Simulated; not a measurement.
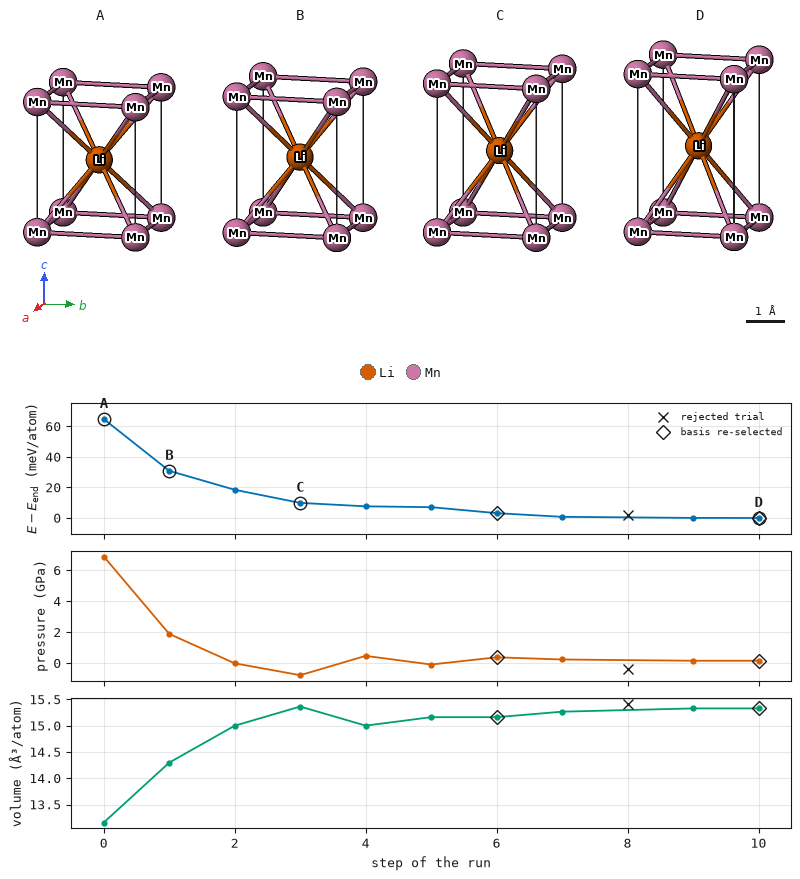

Frames of a relaxation of crystalline LiMn (built on the CuAu (L1_0)_123 type) (coarse preliminary run), marked on the history of the run. Style: ball-and-stick. Shown: the cell of the calculation, slightly off an axis.

Case: CuAu (L1_0) type (P4/mmm, No. 123).

Level of theory: DFT PBE, scalar-relativistic, plane waves, PAW. (plane-wave cutoff 420 eV; k-point mesh 6 × 6 × 6; occupations gaussian; smearing width 0.1 eV; collinear spin; cell and atoms relaxed; force threshold 0.04 eV/Å; at most 70 steps)

**Describe the path.**

No atom moves by more than 0.005 Å relative to the cell. The volume changes by +16.5 %, with a = b 2.718 → 2.665 Å (−1.9 %), c 3.562 → 4.316 Å (+21.1 %). Among the contacts that change: Li–Mn 2.620 → 2.865 Å, Mn–Mn 2.718 → 2.665 Å, Li–Li 2.718 → 2.665 Å. The space group stays P4/mmm (No. 123). Over 7 accepted moves (10 points after the start) the energy falls by 64.8 meV per atom. All forces vanish by symmetry, so only the cell relaxes. Pressure: 6.89 GPa at the start and 0.16 GPa at the end. The line search rejected the trial step at point 8 of the run. The SCF was repeated twice at an unchanged geometry on a basis and grid sized afresh for the cell, which shifted the energy by 3.9 meV per atom at most. The run took 14 s on 1 thread of Intel(R) Xeon(R) 6975P-C (Granite Rapids), with other jobs on the host, peak memory 0.34 GiB. From step 0 to 1: volume +8.7 %, energy −33.9 meV per atom. From step 1 to 3: volume +7.5 %, energy −21.0 meV per atom. From step 3 to 10: volume −0.2 %, energy −9.9 meV per atom.

Limits of the set-up: the k-point mesh is coarse for a cell with partly filled bands.
